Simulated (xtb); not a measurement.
**GFN2-xTB run of C2H8AsGa (SMILES C=[CH][GaH2-][AsH3+])**

Aim: a geometry optimisation of C2H8AsGa. 

The calculation is run with xtb 6.7.1 later snapshot.

5 further runs of the same task are left out: 5 set aside as unsound or not needed.

## 1. The molecule

C2H8AsGa: 12 atoms, total charge 0, spin state singlet. As SMILES, `C=[CH][GaH2-][AsH3+]`. All atoms were displaced at random from a relaxed shape. The run starts from this shape.

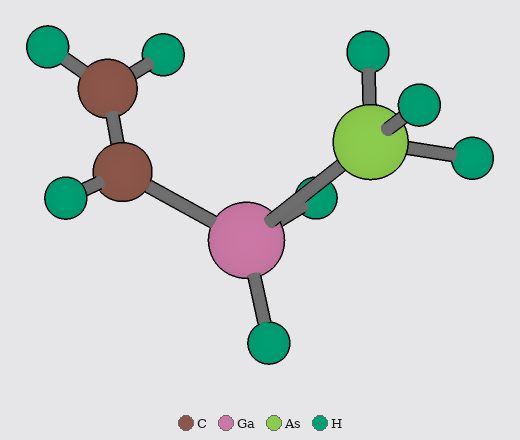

The structure, seen from a chosen angle (carbon brown, gallium pink, arsenic green, hydrogen teal).

## 2. A geometry optimisation at GFN2-xTB

Input file coord:

```
$coord
     -1.449174273192      4.056353818293      0.378814498942  c
      0.098681498228      2.808246404761      1.873436685431  c
     -0.472034688670     -0.885336689387      2.324665489470  ga
      1.843900266104     -2.784133499411     -2.061218770436  as
     -3.005798373830      3.092196652248     -0.676465260832  h
     -1.542621230055      5.938785600078      0.039759837662  h
      1.432261224376      3.885749343762      2.807036980042  h
      1.058964725718     -2.522444225673      4.219059237623  h
     -2.791333355946     -2.098087327127      1.100217447018  h
      0.314922858669     -1.756179179398     -3.858367212216  h
      0.501741183349     -5.387760359398     -2.449028365731  h
      3.811596490631     -3.541762497296     -4.012379891373  h
$end
```

The run is started by

```bash
$ xtb coord --gfn 2 --opt lax | tee coord.out
```

Log:

```text
* xtb version 6.7.1
[...]
          :  # basis functions                  36          :
[...]
          :  # electrons                        24          :
[...]
          :  Hamiltonian                  GFN2-xTB          :
[...]
          :  net charge                          0          :
          :  unpaired electrons                  0          :
[...]
   *** convergence criteria satisfied after 12 iterations ***
[...]
   *** GEOMETRY OPTIMIZATION CONVERGED AFTER 6 ITERATIONS ***
[...]
   *** convergence criteria satisfied after 3 iterations ***
[...]
         ::                     SUMMARY                     ::
         :::::::::::::::::::::::::::::::::::::::::::::::::::::
         :: total energy             -11.836732907463 Eh    ::
         :: gradient norm              0.001205598180 Eh/a0 ::
         :: HOMO-LUMO gap              4.160325209654 eV    ::
         ::.................................................::
         :: SCC energy               -11.967106692249 Eh    ::
         :: -> isotropic ES            0.013885820055 Eh    ::
         :: -> anisotropic ES          0.003562386621 Eh    ::
         :: -> anisotropic XC          0.006397247387 Eh    ::
         :: -> dispersion             -0.007592510589 Eh    ::
         :: repulsion energy           0.130373784786 Eh    ::
         :: add. restraining           0.000000000000 Eh    ::
         :: total charge              -0.000000000000 e     ::
         :::::::::::::::::::::::::::::::::::::::::::::::::::::
[...]
        12        2.0000           -0.3870714             -10.5327 (HOMO)
        13                         -0.2341823              -6.3724 (LUMO)
[...]
     #   Z          covCN         q      C6AA      α(0)
     1   6          2.879    -0.059    29.453     8.897
     2   6          2.765    -0.086    30.144     8.991
     3  31          3.425     0.037   217.835    33.098
     4  33          3.639     0.121   210.696    26.599
     5   1          0.925     0.055     2.264     2.353
     6   1          0.925     0.036     2.497     2.471
     7   1          0.924     0.049     2.338     2.391
     8   1          0.899    -0.087     5.130     3.544
     9   1          0.896    -0.105     5.764     3.757
    10   1          0.972     0.006     2.950     2.684
    11   1          0.973     0.014     2.822     2.625
    12   1          0.971     0.020     2.732     2.583
[...]
     #   Z sym  total        # sym  WBO       # sym  WBO       # sym  WBO
 ---------------------------------------------------------------------------
     1   6      3.992 --     2      1.932     6      0.967     5      0.944
                             3      0.137
     2   6      3.953 --     1      1.932     7      0.928     3      0.896
     3  31      3.071 --     2      0.896     8      0.786     9      0.768
                             4      0.288     1      0.137
     4  33      3.247 --    10      0.959    11      0.957    12      0.930
                             3      0.288
     5   1      0.997 --     1      0.944
     6   1      0.998 --     1      0.967
     7   1      0.997 --     2      0.928
     8   1      0.992 --     3      0.786
     9   1      0.989 --     3      0.768
    10   1      1.000 --     4      0.959
[...]
molecular dipole:
                 x           y           z       tot (Debye)
 q only:        0.449      -0.006      -0.864
   full:        0.347       0.085      -0.829       2.294
molecular quadrupole (traceless):
[...]
          | TOTAL ENERGY              -11.836732907463 Eh   |
          | GRADIENT NORM               0.001205598180 Eh/α |
          | HOMO-LUMO GAP               4.160325209654 eV   |
           -------------------------------------------------
[...]
```

Standard error:

```text
normal termination of xtb
```

It took 0.058 s on 1 thread of Arm Neoverse V1, shared host.

Step by step:

| step | energy from the first frame kept (eV) |
| --- | --- |
| 0 | 0.0000 |
| 1 | -0.3736 |
| 2 | -0.4190 |
| 3 | -0.4234 |
| 4 | -0.4263 |
| 5 | -0.4265 |

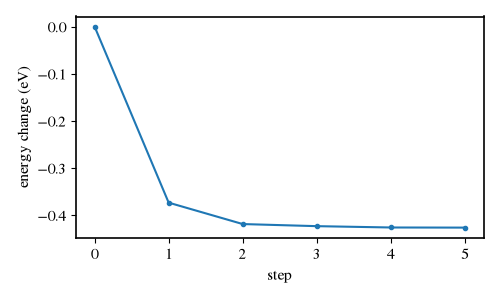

Energy along the run.

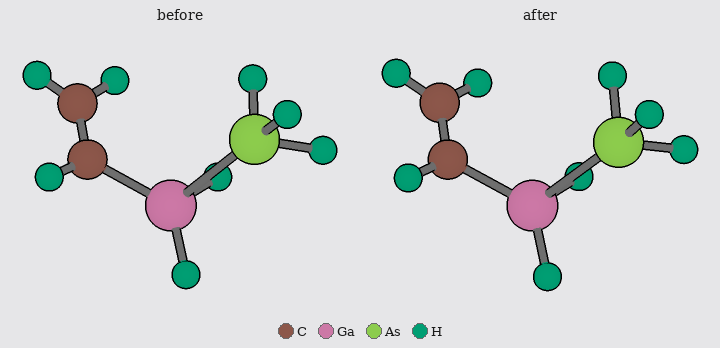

Before and after, at one scale.

After the run. Bond lengths: C1–C2 1.331 Å, C2–Ga3 2.004 Å, Ga3–As4 2.807 Å, C1–H5 1.087 Å, C1–H6 1.084 Å, C2–H7 1.091 Å, Ga3–H8 1.574 Å, Ga3–H9 1.582 Å, As4–H10 1.491 Å, As4–H11 1.491 Å, As4–H12 1.503 Å. Some angles: C1–C2–Ga3 117.3°, C2–Ga3–As4 103.8°, C1–C2–H7 118.1°, Ga3–C2–H7 124.6°, C2–C1–H5 120.4°, C2–C1–H6 124.2°, C2–Ga3–H8 124.4°, C2–Ga3–H9 116.8°, As4–Ga3–H8 96.6°, As4–Ga3–H9 82.9°.

## 3. What came out

At GFN2-xTB:

| quantity | value |
| --- | --- |
| total energy at the end | -11.83673 Eh |
| dipole moment | 2.29 D |
| HOMO energy | -10.53 eV |
| LUMO energy | -6.37 eV |
| HOMO–LUMO gap | 4.16 eV |
| dispersion energy | -19.93 kJ/mol |
| mean polarisability (D4 model) | 100.0 bohr³ |

At the final geometry: Bond lengths: C1–C2 1.331 Å, C2–Ga3 2.004 Å, Ga3–As4 2.807 Å, C1–H5 1.087 Å, C1–H6 1.084 Å, C2–H7 1.091 Å, Ga3–H8 1.574 Å, Ga3–H9 1.582 Å, As4–H10 1.491 Å, As4–H11 1.491 Å, As4–H12 1.503 Å. Some angles: C1–C2–Ga3 117.3°, C2–Ga3–As4 103.8°, C1–C2–H7 118.1°, Ga3–C2–H7 124.6°, C2–C1–H5 120.4°, C2–C1–H6 124.2°, C2–Ga3–H8 124.4°, C2–Ga3–H9 116.8°, As4–Ga3–H8 96.6°, As4–Ga3–H9 82.9°. The optimisation took 6 steps and changed the energy by -0.427 eV.
